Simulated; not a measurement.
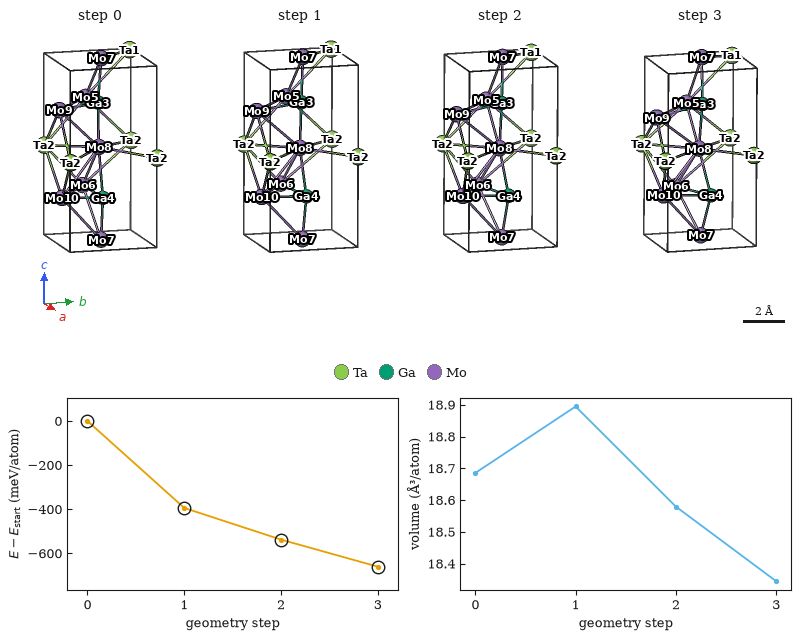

Frames of a relaxation of solid TaGaMo3 (a generated structure, set up in P1) (coarse preliminary run), marked on the history of the run. The picture is a ball-and-stick view of the cell of the calculation, seen slightly off an axis.

Theory: DFT PBE, scalar-relativistic, plane waves, PAW. Settings: plane-wave cutoff 420 eV; k-point mesh 6 × 6 × 4; occupations gaussian; smearing width 0.2 eV; no spin polarisation; cell and atoms relaxed; force threshold 0.025 eV/Å; at most 60 steps.

> Describe the path.

The run was cut off at its time limit before the relaxation converged, so the last structure is only a point on the way. Ga4 moves most relative to the cell: 0.51 Å roughly along [3 3 1]. By element the largest moves are Ga 0.51 Å, Mo 0.41 Å, Ta 0.22 Å. The volume changes by −1.8 %, with a 4.568 → 4.457 Å (−2.4 %), b 4.470 → 4.594 Å (+2.8 %), c 9.152 → 8.971 Å (−2.0 %), α 90.3° → 89.6°, β 89.9° → 90.1°, γ 90.2° → 92.6°. Among the contacts that change: Ga4–Mo6 2.058 → 2.560 Å, Ta2–Mo6 3.306 → 3.681 Å, Ta2–Mo9 3.170 → 2.797 Å, Ga3–Mo9 2.026 → 2.392 Å. Bond angles that change, for instance: Mo7–Ga4–Mo8 169.4° → 137.3°, Mo6–Ga4–Mo10 98.2° → 130.2°, Mo6–Ga4–Mo6 153.2° → 123.8°. The space group stays P1 (No. 1). After 3 geometry steps the energy has fallen by 660 meV per atom. Largest force component: 9.7 eV/Å at the start, 2.5 eV/Å at the end. Pressure: 10.39 GPa at the start and 5.73 GPa at the end. From step 0 to 1: Ga4 moves most (0.20 Å), volume +1.1 %, energy −394 meV per atom. From step 1 to 2: Mo6 moves most (0.20 Å), volume −1.7 %, energy −144 meV per atom. From step 2 to 3: Mo7 moves most (0.19 Å), volume −1.3 %, energy −123 meV per atom.

Run time: the PBE cell relaxation behind this (10 atoms in its input) was stopped at its time limit after 9.5 min of wall time on one thread of Intel Xeon Platinum 8259CL (Skylake/Cascade Lake), with a peak memory of 1 GiB. Launch command: `dft run input.yaml --threads 1 --pin off --max-ram 2560MiB --backend cpu --events-out ev --progress --plain --runs-dir out`. The host was shared, so the time is rough. The program was a development build.
